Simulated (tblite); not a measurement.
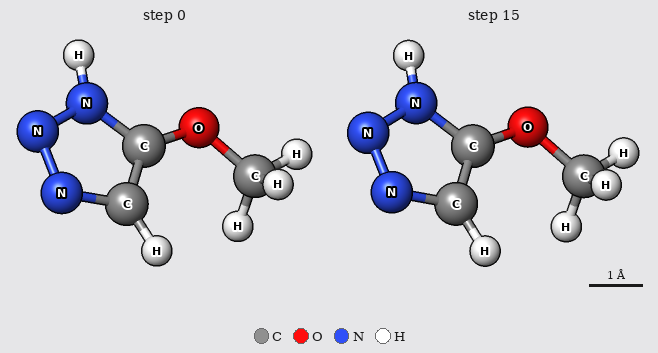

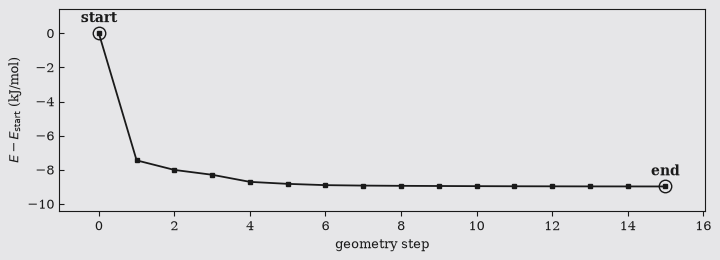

First and last geometry of a relaxation of C3H5N3O, with the history of the run. A ball-and-stick model, seen at a tilt.

All numbers below come from GFN2-xTB geometry optimisation, gas phase in tblite 0.8.0. 

What do the curves and the structures tell?

It converged. After 15 geometry steps the energy has fallen by 8.98 kJ/mol. The largest move after the best rigid fit is that of an H atom, 0.045 Å. Largest moves by element: H 0.045 Å, N 0.039 Å, O 0.011 Å, C 0.009 Å. Some distances before and after: N–N 1.319 → 1.270 Å, C–N 1.367 → 1.348 Å, C–H 1.106 → 1.088 Å, H–N 1.019 → 1.007 Å. Among the angles between lasting bonds that change: N–N–H 119.8° → 122.4°, O–C–H 108.4° → 105.8°, C–N–N 112.0° → 109.8°.
